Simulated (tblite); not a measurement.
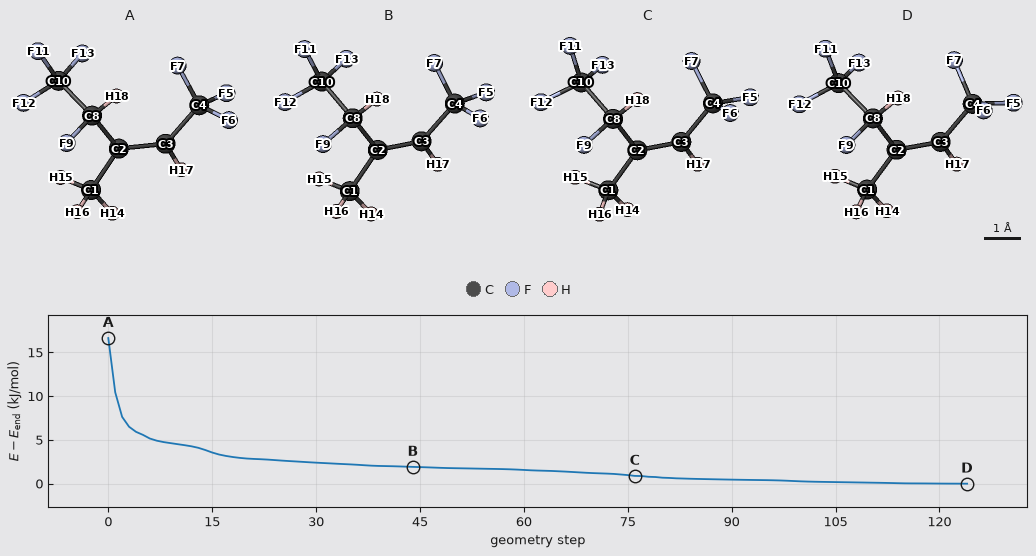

Frames of a relaxation of C6H5F7, marked on the history of the run. Style: ball-and-stick. Shown at a tilt.

Level of theory: tblite 0.8.0, GFN2-xTB geometry optimisation, gas phase. 

What happens along the run?

Answer. The largest move after the best rigid fit is that of F6, 0.76 Å. Largest moves by element: F 0.76 Å, H 0.28 Å, C 0.16 Å. Some distances before and after: C2–C3 1.366 → 1.330 Å, C2–C8 1.532 → 1.513 Å, C10–F12 1.354 → 1.335 Å, C10–F11 1.350 → 1.332 Å. Bond angles that change, for instance: C2–C3–C4 129.3° → 125.2°, C2–C8–C10 114.1° → 110.7°, C1–C2–C3 120.0° → 122.7°. Among other motions, groups turn about C3–C4 by about 35°. Over 124 geometry steps the energy falls by 16.7 kJ/mol. Cost: 1 s on 1 thread of Arm Neoverse V1, with other jobs on the host. From step 0 to 44: H17 moves most (0.25 Å), energy −14.7 kJ/mol. From step 44 to 76: F6 moves most (0.35 Å), energy −1.03 kJ/mol. From step 76 to 124: F5 moves most (0.23 Å), energy −0.89 kJ/mol.
